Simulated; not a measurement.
# A breaking trace: CO along the axis, between Pt atomic chains, part 2 of 4

Aim: conductance and force as the electrodes are drawn apart.

DFT PBE, plane waves, PAW; relaxation of a junction, electrodes held but for their tips (the session's first sound run).

So far. Step 2 (Relaxing the junction, displacement 0 Å): The largest force component on a free atom ends at 0.002 eV/Å, under the limit of 0.07. The apex atoms end 5.17 Å apart, and their nearest bridge atoms lie at 1.80 Å (Pt–C) and 2.18 Å (Pt–O).

**3. The open system, displacement 0 Å**

This step: DFT PBE, plane waves, PAW; transmission of a junction between electrodes.

The cell is now read as a scatterer between two semi-infinite leads, named by two sites one period apart. The scattering states in its self-consistent potential are matched to the leads' states at each energy. One point across is taken, as for a wire in vacuum.

The input, input.yaml:

```yaml
crystal:
  lattice:
    - [7.0, 0.0, 0.0]
    - [0.0, 7.0, 0.0]
    - [0.0, 0.0, 31.3658]
  atoms:
    - { symbol: Pt, position: [0.5, 0.5, 0.0] }
    - { symbol: Pt, position: [0.5, 0.5, 0.075878823] }
    - { symbol: Pt, position: [0.5, 0.5, 0.151757647] }
    - { symbol: Pt, position: [0.5, 0.5, 0.22763647] }
    - { symbol: Pt, position: [0.5, 0.5, 0.3035424976] }
    - { symbol: Pt, position: [0.5, 0.5, 0.3829620608] }
    - { symbol: C, position: [0.5, 0.5, 0.4404332662] }
    - { symbol: O, position: [0.5, 0.5, 0.4780474362] }
    - { symbol: Pt, position: [0.5, 0.5, 0.547637642] }
    - { symbol: Pt, position: [0.5, 0.5, 0.6220354732] }
    - { symbol: Pt, position: [0.5, 0.5, 0.696484706] }
    - { symbol: Pt, position: [0.5, 0.5, 0.77236353] }
    - { symbol: Pt, position: [0.5, 0.5, 0.848242353] }
    - { symbol: Pt, position: [0.5, 0.5, 0.924121177] }
kpoints:
  mp_grid: { grid: [1, 1, 3] }
scf:
  occupations: { method: fermi_dirac, width: 0.05 }
hamiltonian:
  xc: pbe
output:
  transmission:
    leads: [[13, 0]]
    e_range: [-0.5, 0.5]
    de: 0.05
    kmesh: [1, 1]
    reduced_basis: true
  write_potential: true
  write_density: true
  volumetric_format: npy
basis:
  ecutwfc: "340 eV"
```

The run is started by

```console
$ dft run input.yaml --threads 8 --pin off --max-ram 16384MiB --backend cpu --events-out ev --progress --plain --runs-dir out
```

Numbers of over 12 decimals in the logs are rounded to 6 here.

The program printed:

```text
[...]
Crystal: 14 atoms, lattice volume = 1536.924 Å³
Basis set: ecut = 340 eV, 21931 PW (Γ)
Bands: 136, of which v1, the nominal top of the filled ones, is band 113 counted from 1 (112 counted from 0)
Symmetry: 8 space group operations
[...]
k-points: 2 of 3 (time reversal used)
[...]
SCF iter   1: F=—  HF=-151061.782377 eV  |F-HF|=—  |Δ(HF+E_count)|=         —  Δρ=1.04e-2  dr2=6.96e0  ethr=1.77e-3  ⟨swp⟩=6.0  Hψ=1008  notcnv=0  defer=4
[...]
SCF iter  13: F=-151061.663389 eV  HF=-151061.663389 eV  |F-HF|=5.61e-8  |Δ(HF+E_count)|=   2.00e-8  Δρ=1.03e-6  dr2=4.95e-8  ethr=4.42e-11  ⟨swp⟩=12.5  Hψ=776  notcnv=0
SCF 1 converged in 13 iterations: F = -151061.663389 eV  dr2 = 4.95e-8
[...]
transmission: 36 of 216 steps passed
transmission: 72 of 216 steps passed
[...]
transmission: 216 of 216 steps passed
WARN: The output density's exchange-correlation potential varies sharply where the density is thin. Do not read a vacuum level from v_tot or v_xc, or from such a field of the output density. On a cell that repeats whose density bears no net charge and no dipole along the vacuum's axis use v_es (v_loc + v_h of the components); under efield.dipole_correction with no amplitude use v_es + v_field, which holds any externa [...]
SCF converged after 13 iterations
Free energy (F): -151061.663389 eV
[...]
Internal energy: -151061.447803 eV  (E = F + TS)
E sigma→0 (E₀):  -151061.555596 eV
Entropy (-TS):   -0.215586 eV (-15.399 meV/atom)
Fermi energy:    -2.576856 eV
[...]
--- Band table (eV) ---
  k-point 0: bands = [... 109 lower, -2.9476, -2.7578, -2.7578, -2.6457, -2.5518, -2.3899, -2.2788, -2.1671, ... 19 higher]
  k-point 1: bands = [... 109 lower, -2.9478, -2.6498, -2.6414, -2.6414, -2.5773, -2.4190, -2.2803, -2.2514, ... 19 higher]
--- Transmission ---
  basis      : 349 plane waves across, 36 finite elements along
  points     : 1, standing for a mesh of 1 x 1
  energies   : 21 from -0.500000 to 0.500000 eV about the Fermi level, 0.050000 eV apart; the leads are filled to 0.000000 eV, and channels, transmission and decay are at 0.000000 eV
  crystal 0  : Pt1, at the sites [13, 0], period 2.3800 Å, over 21.42 Å; its Hamiltonian steps by up to 60.1 meV: too much for a lead, lay more layers or, if its atoms are ordered, name the step of that order
    offset         : up to 0.0000 Å between an atom of the period and one for which it stands
    channels       : 4.000000e0 a spin
    conductance    : none, the energies end too early or step too widely for 300 K: set another output.transmission.e_range or a lower de, or, where they end at an eighth of basis.ecutwfc, a higher one
  junction   : crystal 0 to crystal 0, 0.49 to 29.48 Å
    transmission   : 5.563410e-1 a spin
    error estimate : 1.097886e-4 a spin from the reduction of the transverse basis, at the most 2.310731e-4 at -0.400000 eV
[...]
```

Run time: 10 s. Hardware: 8 threads of Arm Neoverse V2, shared host; peak memory 1.6 GiB.

This step gave:

```yaml
energy_at_zero_smearing: -151061.5556 eV
transmission_at_the_energy_nearest_the_fermi_level_one_spin: 0.5563
channels_at_the_energy_nearest_the_fermi_level_one_spin: 4
step_of_the_lead_s_hamiltonian: 60.1 meV
```

The transmission, one spin by energy, zero at the Fermi level:

```csv
energy (eV),"transmission, one spin"
-0.500,0.422
-0.450,0.427
-0.400,0.433
-0.350,0.442
-0.300,0.453
-0.250,0.466
-0.200,0.481
-0.150,0.498
-0.100,0.516
-0.050,0.536
0.000,0.556
0.050,0.575
0.100,0.587
0.150,0.590
0.200,0.581
0.250,0.555
0.300,0.513
0.350,0.463
0.400,0.409
0.450,0.358
0.500,0.307
```

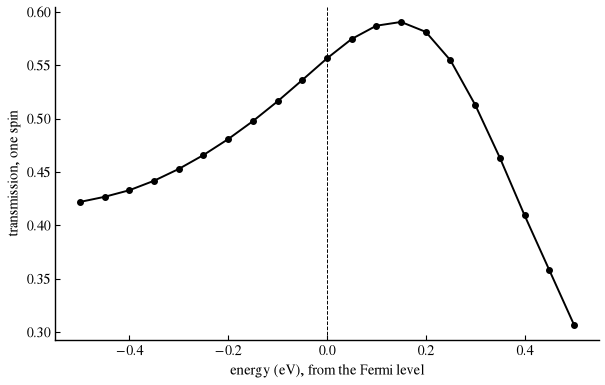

Transmission, one spin against energy.

Open channels of the lead, one spin against energy, zero at the Fermi level:

```csv
energy (eV),"open channels of the lead, one spin"
-0.500,6
-0.450,6
-0.400,6
-0.350,4
-0.300,4
-0.250,4
-0.200,4
-0.150,4
-0.100,4
-0.050,4
0.000,4
0.050,4
0.100,4
0.150,4
0.200,4
0.250,4
0.300,4
0.350,4
0.400,3
0.450,3
0.500,3
```

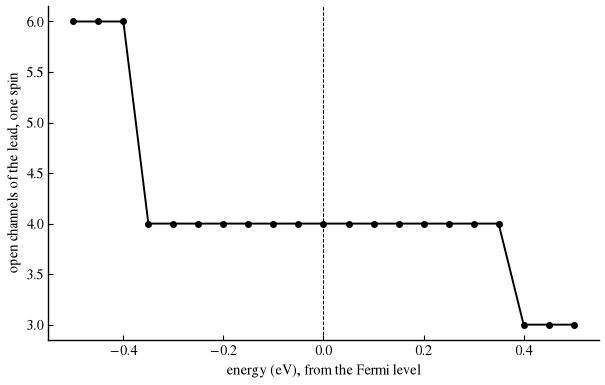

Open channels of the lead, one spin against energy.

The transmission at the computed energy nearest the Fermi level is 0.556, with 4 channels a spin open in the lead. The lead's Hamiltonian steps by 60.1 meV, which the program calls too much for a lead.

**4. Relaxation of the scattering region, displacement 0.3 Å**

This step: DFT PBE, plane waves, PAW; relaxation of a junction, electrodes held but for their tips.

The electrodes are moved to a displacement of 0.3 Å, starting from the last relaxed geometry, with the added length put in thirds behind each tip atom and into one gap between the tips; the free atoms then relax.

The cell differs from the one that the last finished run ended in (c 31.366 → 31.666 Å).

The input, input.yaml:

```yaml
crystal:
  lattice:
    - [7.0, 0.0, 0.0]
    - [0.0, 7.0, 0.0]
    - [0.0, 0.0, 31.6658]
  atoms:
    - { symbol: Pt, position: [0.5, 0.5, 0.0], spin: 0.6 }
    - { symbol: Pt, position: [0.5, 0.5, 0.075159951], spin: 0.6 }
    - { symbol: Pt, position: [0.5, 0.5, 0.150319904], spin: 0.6 }
    - { symbol: Pt, position: [0.5, 0.5, 0.225479855], spin: 0.6 }
    - { symbol: Pt, position: [0.5, 0.5, 0.300666753], spin: 0.6 }
    - { symbol: Pt, position: [0.5, 0.5, 0.382491881], spin: 0.6 }
    - { symbol: C, position: [0.5, 0.5, 0.439418608], spin: 0.4 }
    - { symbol: O, position: [0.5, 0.5, 0.479834404], spin: 0.4 }
    - { symbol: Pt, position: [0.5, 0.5, 0.548765316], spin: 0.6 }
    - { symbol: Pt, position: [0.5, 0.5, 0.625616288], spin: 0.6 }
    - { symbol: Pt, position: [0.5, 0.5, 0.699360193], spin: 0.6 }
    - { symbol: Pt, position: [0.5, 0.5, 0.774520145], spin: 0.6 }
    - { symbol: Pt, position: [0.5, 0.5, 0.849680096], spin: 0.6 }
    - { symbol: Pt, position: [0.5, 0.5, 0.924840049], spin: 0.6 }
magnetization:
  spin_polarized: true
kpoints:
  mp_grid: { grid: [1, 1, 1] }
scf:
  occupations: { method: fermi_dirac, width: 0.1 }
hamiltonian:
  xc: pbe
relax:
  constraints: [{ sites: [0, 1, 2, 3, 10, 11, 12, 13] }]
  f_tol: 0.07
  max_steps: 30
basis:
  ecutwfc: "340 eV"
```

The program printed:

```text
[...]
Crystal: 14 atoms, lattice volume = 1551.624 Å³
Basis set: ecut = 340 eV, 22099 PW (Γ), exchange–correlation on 90×90×384 points (8 copies of the dense FFT grid, shifted against one another)
Bands: 141, of which v1, the nominal top of the filled ones, is band 113 counted from 1 (112 counted from 0)
Symmetry: 8 space group operations
[...]
- { symbol: Pt, position: [0.5, 0.5, 0.380835] }
    - { symbol: C, position: [0.5, 0.5, 0.438165] }
    - { symbol: O, position: [0.5, 0.5, 0.475266] }
    - { symbol: Pt, position: [0.5, 0.5, 0.551307] }
    - { symbol: Pt, position: [0.5, 0.5, 0.625279] }
    - { symbol: Pt, position: [0.5, 0.5, 0.699360193] }
    - { symbol: Pt, position: [0.5, 0.5, 0.774520145] }
    - { symbol: Pt, position: [0.5, 0.5, 0.849680096] }
    - { symbol: Pt, position: [0.5, 0.5, 0.924840] }
[key lines of the parts left out:]
SCF converged after 5 iterations
Magnetization: -0.0001 μB (113.0000 up, 113.0000 down)
Free energy (F): -151061.941525 eV
Fermi energy:    -2.596256 eV
```

Wall time 18 s (8 threads); peak memory 1.4 GiB; 2.2 min of CPU time.

Step by step:

```csv
step,energy less that of the first step (eV),largest force component (eV/Å)
1,0.0000,5.5872
2,-0.2984,2.7149
3,-0.3761,0.6602
4,-0.3935,0.3849
5,-0.3998,0.0306
6,-0.3998,0.0305
```

Forces are held to the 8 operations that the run works with; a distortion that breaks them can't arise in this run.

The atoms that moved most (Å):

```csv
atom,dx,dy,dz,length
O8,0.000,0.000,-0.145,0.145
Pt9,0.000,0.000,0.080,0.080
Pt6,0.000,0.000,-0.052,0.052
C7,0.000,0.000,-0.040,0.040
Pt5,0.000,0.000,0.017,0.017
Pt10,0.000,0.000,-0.011,0.011
```

By hand: the energy changes by +0.0987 eV over 0.30 Å, a mean force of 0.329 eV/Å × 1.602 = 0.53 nN, on the relaxations' thin mesh.

The largest force component on a free atom ends at 0.030 eV/Å, under the limit of 0.07. The apex atoms end 5.40 Å apart, and their nearest bridge atoms lie at 1.82 Å (Pt–C) and 2.41 Å (Pt–O).

**5. Transmission, displacement 0.3 Å**

This step: DFT PBE, plane waves, PAW; transmission of a junction between electrodes.

The transmission is computed for this geometry in the same way.

The input, input.yaml:

```yaml
crystal:
  lattice:
    - [7.0, 0.0, 0.0]
    - [0.0, 7.0, 0.0]
    - [0.0, 0.0, 31.6658]
  atoms:
    - { symbol: Pt, position: [0.5, 0.5, 0.0] }
    - { symbol: Pt, position: [0.5, 0.5, 0.075159951] }
    - { symbol: Pt, position: [0.5, 0.5, 0.150319904] }
    - { symbol: Pt, position: [0.5, 0.5, 0.225479855] }
    - { symbol: Pt, position: [0.5, 0.5, 0.301209317] }
    - { symbol: Pt, position: [0.5, 0.5, 0.3808346297] }
    - { symbol: C, position: [0.5, 0.5, 0.4381652302] }
    - { symbol: O, position: [0.5, 0.5, 0.4752663886] }
    - { symbol: Pt, position: [0.5, 0.5, 0.5513065392] }
    - { symbol: Pt, position: [0.5, 0.5, 0.6252785453] }
    - { symbol: Pt, position: [0.5, 0.5, 0.699360193] }
    - { symbol: Pt, position: [0.5, 0.5, 0.774520145] }
    - { symbol: Pt, position: [0.5, 0.5, 0.849680096] }
    - { symbol: Pt, position: [0.5, 0.5, 0.924840049] }
kpoints:
  mp_grid: { grid: [1, 1, 3] }
scf:
  occupations: { method: fermi_dirac, width: 0.05 }
hamiltonian:
  xc: pbe
output:
  transmission:
    leads: [[13, 0]]
    e_range: [-0.5, 0.5]
    de: 0.05
    kmesh: [1, 1]
    reduced_basis: true
  write_potential: true
  write_density: true
  volumetric_format: npy
basis:
  ecutwfc: "340 eV"
```

The program printed:

```text
[...]
Crystal: 14 atoms, lattice volume = 1551.624 Å³
Basis set: ecut = 340 eV, 22099 PW (Γ)
Bands: 136, of which v1, the nominal top of the filled ones, is band 113 counted from 1 (112 counted from 0)
Symmetry: 8 space group operations
[...]
k-points: 2 of 3 (time reversal used)
[...]
SCF iter   1: F=—  HF=-151061.821866 eV  |F-HF|=—  |Δ(HF+E_count)|=         —  Δρ=1.18e-2  dr2=1.47e1  ethr=1.77e-3  ⟨swp⟩=6.0  Hψ=1012  notcnv=0  defer=4
[...]
SCF iter  13: F=-151061.612723 eV  HF=-151061.612723 eV  |F-HF|=1.10e-7  |Δ(HF+E_count)|=   5.95e-8  Δρ=1.53e-6  dr2=9.36e-8  ethr=4.42e-11  ⟨swp⟩=11.5  Hψ=875  notcnv=0
SCF 1 converged in 13 iterations: F = -151061.612723 eV  dr2 = 9.36e-8
[...]
transmission: 36 of 216 steps passed
transmission: 72 of 216 steps passed
[...]
transmission: 216 of 216 steps passed
[...]
SCF converged after 13 iterations
Free energy (F): -151061.612723 eV
[...]
Internal energy: -151061.397612 eV  (E = F + TS)
E sigma→0 (E₀):  -151061.505168 eV
Entropy (-TS):   -0.215111 eV (-15.365 meV/atom)
Fermi energy:    -2.620201 eV
[...]
--- Band table (eV) ---
  k-point 0: bands = [... 109 lower, -2.9572, -2.7654, -2.7654, -2.7003, -2.5887, -2.4448, -2.3184, -2.2297, ... 19 higher]
  k-point 1: bands = [... 109 lower, -2.9572, -2.7065, -2.6879, -2.6879, -2.6133, -2.4652, -2.3202, -2.2854, ... 19 higher]
--- Transmission ---
  basis      : 349 plane waves across, 36 finite elements along
  points     : 1, standing for a mesh of 1 x 1
[...]
channels       : 4.000000e0 a spin
[...]
junction   : crystal 0 to crystal 0, -0.49 to 28.79 Å
    transmission   : 2.930628e-1 a spin
[...]
```

Elapsed: 11 s, on 8 threads; peak memory 1.6 GiB.

This step gave:

```yaml
energy_at_zero_smearing: -151061.5052 eV
transmission_at_the_energy_nearest_the_fermi_level_one_spin: 0.2931
step_of_the_lead_s_hamiltonian: 50.9 meV
```

Transmission, one spin against energy, zero at the Fermi level:

```csv
energy (eV),"transmission, one spin"
-0.500,0.241
-0.450,0.242
-0.400,0.244
-0.350,0.248
-0.300,0.253
-0.250,0.258
-0.200,0.264
-0.150,0.271
-0.100,0.277
-0.050,0.285
0.000,0.293
0.050,0.302
0.100,0.311
0.150,0.317
0.200,0.315
0.250,0.298
0.300,0.272
0.350,0.243
0.400,0.214
0.450,0.183
0.500,0.154
```

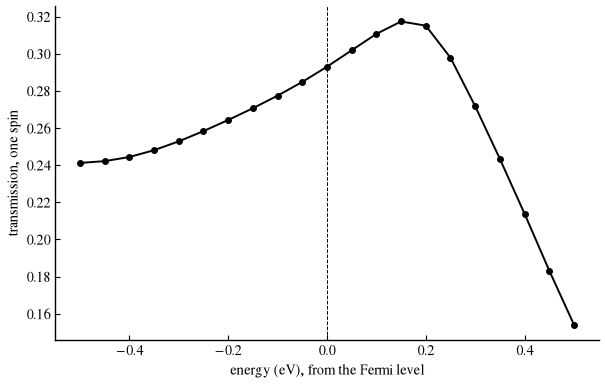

Transmission, one spin against energy.

The transmission at the computed energy nearest the Fermi level is 0.293, with 4 channels a spin open in the lead. The lead's Hamiltonian steps by 50.9 meV, which the program calls too much for a lead.

**6. Relaxing the junction, displacement 0.6 Å**

This step: DFT PBE, plane waves, PAW; relaxation of a junction, electrodes held but for their tips.

The electrodes are moved to a displacement of 0.6 Å, starting from the last relaxed geometry, with the added length put in thirds behind each tip atom and into one gap between the tips; the free atoms then relax.

The cell differs from the one that the last finished run ended in (c 31.666 → 31.966 Å).

The input, input.yaml:

```yaml
crystal:
  lattice:
    - [7.0, 0.0, 0.0]
    - [0.0, 7.0, 0.0]
    - [0.0, 0.0, 31.9658]
  atoms:
    - { symbol: Pt, position: [0.5, 0.5, 0.0], spin: 0.6 }
    - { symbol: Pt, position: [0.5, 0.5, 0.074454573], spin: 0.6 }
    - { symbol: Pt, position: [0.5, 0.5, 0.148909147], spin: 0.6 }
    - { symbol: Pt, position: [0.5, 0.5, 0.22336372], spin: 0.6 }
    - { symbol: Pt, position: [0.5, 0.5, 0.298382458], spin: 0.6 }
    - { symbol: Pt, position: [0.5, 0.5, 0.380388829], spin: 0.6 }
    - { symbol: C, position: [0.5, 0.5, 0.43718138], spin: 0.4 }
    - { symbol: O, position: [0.5, 0.5, 0.477062686], spin: 0.4 }
    - { symbol: Pt, position: [0.5, 0.5, 0.552389198], spin: 0.6 }
    - { symbol: Pt, position: [0.5, 0.5, 0.628795317], spin: 0.6 }
    - { symbol: Pt, position: [0.5, 0.5, 0.702181707], spin: 0.6 }
    - { symbol: Pt, position: [0.5, 0.5, 0.77663628], spin: 0.6 }
    - { symbol: Pt, position: [0.5, 0.5, 0.851090853], spin: 0.6 }
    - { symbol: Pt, position: [0.5, 0.5, 0.925545427], spin: 0.6 }
magnetization:
  spin_polarized: true
kpoints:
  mp_grid: { grid: [1, 1, 1] }
scf:
  occupations: { method: fermi_dirac, width: 0.1 }
hamiltonian:
  xc: pbe
relax:
  constraints: [{ sites: [0, 1, 2, 3, 10, 11, 12, 13] }]
  f_tol: 0.07
  max_steps: 30
basis:
  ecutwfc: "340 eV"
```

The program printed:

```text
[...]
Crystal: 14 atoms, lattice volume = 1566.324 Å³
Basis set: ecut = 340 eV, 22381 PW (Γ), exchange–correlation on 90×90×400 points (8 copies of the dense FFT grid, shifted against one another)
Bands: 141, of which v1, the nominal top of the filled ones, is band 113 counted from 1 (112 counted from 0)
Symmetry: 8 space group operations
[...]
- { symbol: Pt, position: [0.5, 0.5, 0.376499] }
    - { symbol: C, position: [0.5, 0.5, 0.433575] }
    - { symbol: O, position: [0.5, 0.5, 0.470066] }
    - { symbol: Pt, position: [0.5, 0.5, 0.556090] }
    - { symbol: Pt, position: [0.5, 0.5, 0.629159] }
    - { symbol: Pt, position: [0.5, 0.5, 0.702181707] }
    - { symbol: Pt, position: [0.5, 0.5, 0.776636] }
    - { symbol: Pt, position: [0.5, 0.5, 0.851091] }
    - { symbol: Pt, position: [0.5, 0.5, 0.925545] }
[key lines of the parts left out:]
SCF converged after 7 iterations
Magnetization: -0.0000 μB (113.0000 up, 113.0000 down)
Free energy (F): -151061.870029 eV
Fermi energy:    -2.626292 eV
```

It took 20 s on 8 threads; peak memory 1.4 GiB.

Step by step:

```csv
step,energy less that of the first step (eV),largest force component (eV/Å)
1,0.0000,5.9101
2,-0.3370,2.7662
3,-0.4367,1.2012
4,-0.4564,0.2565
5,-0.4577,0.0762
6,-0.4579,0.0055
```

Forces are held to the 8 operations that the run works with; a distortion that breaks them can't arise in this run.

The atoms that moved most (Å):

```csv
atom,dx,dy,dz,length
O8,0.000,0.000,-0.224,0.224
Pt6,0.000,0.000,-0.124,0.124
Pt9,0.000,0.000,0.118,0.118
C7,0.000,0.000,-0.115,0.115
Pt5,0.000,0.000,-0.013,0.013
Pt10,0.000,0.000,0.012,0.012
```

The relaxed structure:

```cif
data_structure
_symmetry_space_group_name_H-M 'P 1'
_symmetry_Int_Tables_number 1
_cell_length_a 7.0000
_cell_length_b 7.0000
_cell_length_c 31.9658
_cell_angle_alpha 90.000
_cell_angle_beta 90.000
_cell_angle_gamma 90.000
_cell_volume 1566.32
loop_
_atom_site_label
_atom_site_type_symbol
_atom_site_fract_x
_atom_site_fract_y
_atom_site_fract_z
_atom_site_occupancy
Pt1 Pt 0.50000 0.50000 0.00000 1
Pt2 Pt 0.50000 0.50000 0.07445 1
Pt3 Pt 0.50000 0.50000 0.14891 1
Pt4 Pt 0.50000 0.50000 0.22336 1
Pt5 Pt 0.50000 0.50000 0.29798 1
Pt6 Pt 0.50000 0.50000 0.37650 1
C7 C 0.50000 0.50000 0.43358 1
O8 O 0.50000 0.50000 0.47007 1
Pt9 Pt 0.50000 0.50000 0.55609 1
Pt10 Pt 0.50000 0.50000 0.62916 1
Pt11 Pt 0.50000 0.50000 0.70218 1
Pt12 Pt 0.50000 0.50000 0.77664 1
Pt13 Pt 0.50000 0.50000 0.85109 1
Pt14 Pt 0.50000 0.50000 0.92555 1
```

The largest force component on a free atom ends at 0.006 eV/Å, under the limit of 0.07. The apex atoms end 5.74 Å apart, and their nearest bridge atoms lie at 1.82 Å (Pt–C) and 2.75 Å (Pt–O).

[end of part 2 of 4]

[Logs are printed without paths, hosts, clocks, repeated set-up lines and the standing remarks that a program may print on its own settings, such as how far it seeks lower states.]

[Hosts, paths, dates, database ids (printed as entryN), source tags and the programs' standing remarks are cut or masked in the printed files.]
